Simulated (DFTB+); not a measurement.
# DFTB2 run of C3H4O (SMILES OC1C=C1)

What is the vertical singlet–triplet gap of C3H4O at DFTB2? 

The results are computed with DFTB+ 25.1.

12 further runs of the same task are left out: 12 set aside as unsound or not needed.

## (1) The system as given

The species is C3H4O (8 atoms), meant as a singlet with charge 0. As SMILES, `OC1C=C1`. The shape is that of a PBE0-D4/def2-TZVP optimisation. This is one conformer, not always the lowest.

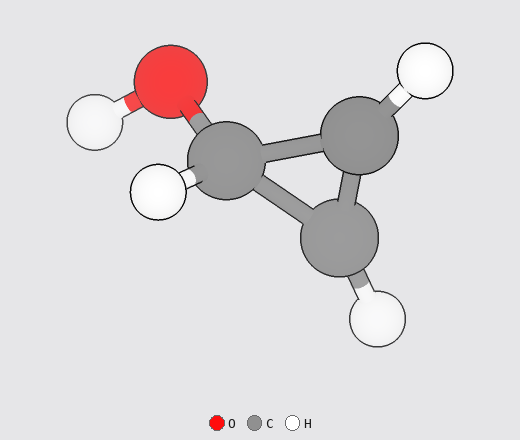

The structure, seen from a chosen angle (oxygen red, carbon grey, hydrogen white).

## (2) Energy and gradient at DFTB2

File start.gen:

```
8 C
O C H
   1  1     -0.597200      0.916700     -1.111900
   2  2     -0.057900      0.464200      0.105400
   3  2      1.028700     -0.519500      0.034500
   4  2     -0.111200     -0.974700      0.451300
   5  3     -1.441500      1.337200     -0.929800
   6  3     -0.069800      1.234900      0.878700
   7  3      2.052300     -0.702700     -0.248500
   8  3     -0.711100     -1.813300      0.764600
```

File dftb_in.hsd:

```
Geometry = GenFormat {
  <<< "start.gen"
}

Hamiltonian = DFTB {
  SCC = Yes
  SlaterKosterFiles = Type2FileNames {
    Prefix = "slakos/"
    Separator = ""
    Suffix = ".spl"
    LowerCaseTypeName = Yes
  }
  MaxAngularMomentum = {
    O = "p"
    C = "p"
    H = "s"
  }
  SCCTolerance = 1e-08
  MaxSCCIterations = 300
  Filling = Fermi {
    Temperature [Kelvin] = 300
  }
  SpinPolarisation = Colinear {
    UnpairedElectrons = 0
  }
  SpinConstants = {
    ShellResolvedSpin = No
    O = -0.028
    C = -0.023
    H = -0.072
  }
}

Analysis = {
  PrintForces = Yes
}

Options = {
  WriteResultsTag = Yes
}

ParserOptions = {
  ParserVersion = 14
}
```

Run with:

```
dftb+ > dftb.out
```

What it wrote:

```text
|  DFTB+ development version (commit: a23bfb2)

Reading input file 'dftb_in.hsd'
Parser version: 14

--------------------------------------------------------------------------------
Reading SK-files:
./slakos/oo.spl
./slakos/oc.spl
./slakos/oh.spl
./slakos/cc.spl
./slakos/ch.spl
./slakos/hh.spl
Done.

Processed input in HSD format written to 'dftb_pin.hsd'

Starting initialization...
--------------------------------------------------------------------------------
OpenMP threads:              1
Chosen random seed:          1782874847
Current stacksize:           unlimited
Mode:                        Static calculation
Self consistent charges:     Yes
SCC-tolerance:                 0.100000E-07
Max. scc iterations:                    300
Shell resolved Hubbard:      No
Spin polarisation:           Yes
Nr. of up electrons:            11.000000
Nr. of down electrons:          11.000000
Periodic boundaries:         No
Electronic solver:           Relatively robust
Mixer:                       Broyden mixer
Mixing parameter:                  0.200000
Nr. of chrg. vec. in memory:            300
Max. SCC-cycles:                        300
Electronic temperature:              0.950045E-03 H      0.258520E-01 eV
Initial charges:             Set automatically (system chrg:   0.000E+00)
Included shells:             O:  s, p
                             C:  s, p
                             H:  s
Spin coupling constants:     O   1(s)-1(s):  -0.280000E-01
                             O   1(s)-2(p):  -0.280000E-01
                             O   2(p)-1(s):  -0.280000E-01
                             O   2(p)-2(p):  -0.280000E-01
                             C   1(s)-1(s):  -0.230000E-01
                             C   1(s)-2(p):  -0.230000E-01
                             C   2(p)-1(s):  -0.230000E-01
                             C   2(p)-2(p):  -0.230000E-01
                             H   1(s)-1(s):  -0.720000E-01
Extra options:
                             Mulliken analysis
                             Force calculation
Force type                   original

--------------------------------------------------------------------------------

***  Geometry step: 0

 iSCC Total electronic   Diff electronic      SCC error
    1   -0.10122046E+02    0.00000000E+00    0.47225633E+00
    2   -0.10131734E+02   -0.10122046E+02    0.13628729E+00
    3   -0.10134610E+02   -0.96877925E-02    0.92402638E-01
    4   -0.10136857E+02   -0.28753409E-02    0.12131357E-01
    5   -0.10136884E+02   -0.22477732E-02    0.18621845E-02
    6   -0.10136886E+02   -0.27168080E-04    0.89542923E-03
    7   -0.10136886E+02   -0.17059591E-05    0.23373589E-03
    8   -0.10136886E+02   -0.22475697E-06    0.23191758E-04
    9   -0.10136886E+02   -0.13402133E-07    0.11790679E-04
   10   -0.10136886E+02   -0.22663116E-09    0.37411218E-05
   11   -0.10136886E+02   -0.79122486E-10    0.35856165E-06
   12   -0.10136886E+02   -0.17834623E-11    0.13896648E-06
   13   -0.10136886E+02    0.15987212E-13    0.73643092E-10

Total Energy:                       -9.8395861698 H         -267.7488 eV
Extrapolated to 0K:                 -9.8395861698 H         -267.7488 eV
Total Mermin free energy:           -9.8395861698 H         -267.7488 eV
Force related energy:               -9.8395861698 H         -267.7488 eV

--------------------------------------------------------------------------------
--------------------------------------------------------------------------------
SCC                                    +       0.01 ( 82.1%)       0.02 ( 91.3%)
--------------------------------------------------------------------------------
Missing                                +       0.00 ( 17.9%)       0.00 (  8.7%)
Total                                  =       0.01 (100.0%)       0.02 (100.0%)
--------------------------------------------------------------------------------
```

detailed.out:

```text
Fermi distribution function

Calculation with static geometry

********************************************************************************
 iSCC Total electronic   Diff electronic      SCC error
   13   -0.10136886E+02    0.15987212E-13    0.73643092E-10
********************************************************************************

 Total charge:    -0.00000000

 Atomic gross charges (e)
 Atom           Charge
    1      -0.43630210
    2       0.17674247
    3      -0.12757193
    4      -0.16003102
    5       0.28432362
    6       0.01356097
    7       0.12431456
    8       0.12496343

Nr. of electrons (up):     11.00000000
Atom populations (up)
 Atom       Population
    1       3.21815105
    2       1.91162877
    3       2.06378597
    4       2.08001551
    5       0.35783819
    6       0.49321951
    7       0.43784272
    8       0.43751829

l-shell populations (up)
 Atom Sh.   l       Population
    1   1   0       0.85850974
    1   2   1       2.35964131
    2   1   0       0.56033407
    2   2   1       1.35129470
    3   1   0       0.61140888
    3   2   1       1.45237709
    4   1   0       0.61443425
    4   2   1       1.46558126
    5   1   0       0.35783819
    6   1   0       0.49321951
    7   1   0       0.43784272
    8   1   0       0.43751829

Orbital populations (up)
 Atom Sh.   l   m       Population  Label
    1   1   0   0       0.85850974  s
    1   2   1  -1       0.89154632  p_y
    1   2   1   0       0.75680577  p_z
    1   2   1   1       0.71128922  p_x
    2   1   0   0       0.56033407  s
    2   2   1  -1       0.40610521  p_y
    2   2   1   0       0.41562741  p_z
    2   2   1   1       0.52956208  p_x
    3   1   0   0       0.61140888  s
    3   2   1  -1       0.54026587  p_y
    3   2   1   0       0.48361001  p_z
    3   2   1   1       0.42850120  p_x
    4   1   0   0       0.61443425  s
    4   2   1  -1       0.46428386  p_y
    4   2   1   0       0.48714670  p_z
    4   2   1   1       0.51415071  p_x
    5   1   0   0       0.35783819  s
    6   1   0   0       0.49321951  s
    7   1   0   0       0.43784272  s
    8   1   0   0       0.43751829  s

Nr. of electrons (down):     11.00000000
Atom populations (down)
 Atom       Population
    1       3.21815105
    2       1.91162877
    3       2.06378597
    4       2.08001551
    5       0.35783819
    6       0.49321951
    7       0.43784272
    8       0.43751829

l-shell populations (down)
 Atom Sh.   l       Population
    1   1   0       0.85850974
    1   2   1       2.35964131
    2   1   0       0.56033407
    2   2   1       1.35129470
    3   1   0       0.61140888
    3   2   1       1.45237709
    4   1   0       0.61443425
    4   2   1       1.46558126
    5   1   0       0.35783819
    6   1   0       0.49321951
    7   1   0       0.43784272
    8   1   0       0.43751829

Orbital populations (down)
 Atom Sh.   l   m       Population  Label
    1   1   0   0       0.85850974  s
    1   2   1  -1       0.89154632  p_y
    1   2   1   0       0.75680577  p_z
    1   2   1   1       0.71128922  p_x
    2   1   0   0       0.56033407  s
    2   2   1  -1       0.40610521  p_y
    2   2   1   0       0.41562741  p_z
    2   2   1   1       0.52956208  p_x
    3   1   0   0       0.61140888  s
    3   2   1  -1       0.54026587  p_y
    3   2   1   0       0.48361001  p_z
    3   2   1   1       0.42850120  p_x
    4   1   0   0       0.61443425  s
    4   2   1  -1       0.46428386  p_y
    4   2   1   0       0.48714670  p_z
    4   2   1   1       0.51415071  p_x
    5   1   0   0       0.35783819  s
    6   1   0   0       0.49321951  s
    7   1   0   0       0.43784272  s
    8   1   0   0       0.43751829  s

Spin  up
Fermi level:                        -0.1166684695 H           -3.1747 eV
Band energy:                        -4.6631687259 H         -126.8913 eV
TS:                                  0.0000000000 H            0.0000 eV
Band free energy (E-TS):            -4.6631687259 H         -126.8913 eV
Extrapolated E(0K):                 -4.6631687259 H         -126.8913 eV
Input / Output electrons (up):     11.0000000000     11.0000000000

Spin  down
Fermi level:                        -0.1166684695 H           -3.1747 eV
Band energy:                        -4.6631687259 H         -126.8913 eV
TS:                                  0.0000000000 H            0.0000 eV
Band free energy (E-TS):            -4.6631687259 H         -126.8913 eV
Extrapolated E(0K):                 -4.6631687259 H         -126.8913 eV
Input / Output electrons (down):     11.0000000000     11.0000000000

Energy H0:                         -10.1567871178 H         -276.3802 eV
Energy SCC:                          0.0199007114 H            0.5415 eV
Energy SPIN:                         0.0000000000 H            0.0000 eV
Total Electronic energy:           -10.1368864063 H         -275.8387 eV
Repulsive energy:                    0.2973002366 H            8.0900 eV
Total energy:                       -9.8395861698 H         -267.7488 eV
Extrapolated to 0:                  -9.8395861698 H         -267.7488 eV
Total Mermin free energy:           -9.8395861698 H         -267.7488 eV
Force related energy:               -9.8395861698 H         -267.7488 eV

Non-constrained calculation

SCC converged

Total Forces
    1      0.006381461455     -0.002208969994     -0.018907874937
    2     -0.001000308114      0.007386951448     -0.002889734443
    3      0.044755749638      0.010537298709     -0.012530673344
    4     -0.040194421267     -0.019761427478      0.015778629557
    5     -0.016641527583      0.007986488849      0.002472536131
    6      0.000432653364      0.011051134635      0.014935844794
    7      0.008857664839     -0.005152018969     -0.001274362139
    8     -0.002591272332     -0.009839457201      0.002415634381

Maximal derivative component:        0.447557E-01 au

Dipole moment:   -0.20341265   -0.02393615    0.45228044 au
Dipole moment:   -0.51702343   -0.06083963    1.14958231 Debye
```

It took 0.08 s on 1 thread of Intel Xeon Platinum 8488C (Sapphire Rapids), shared host.

(Part 1 of 2 ends here.)
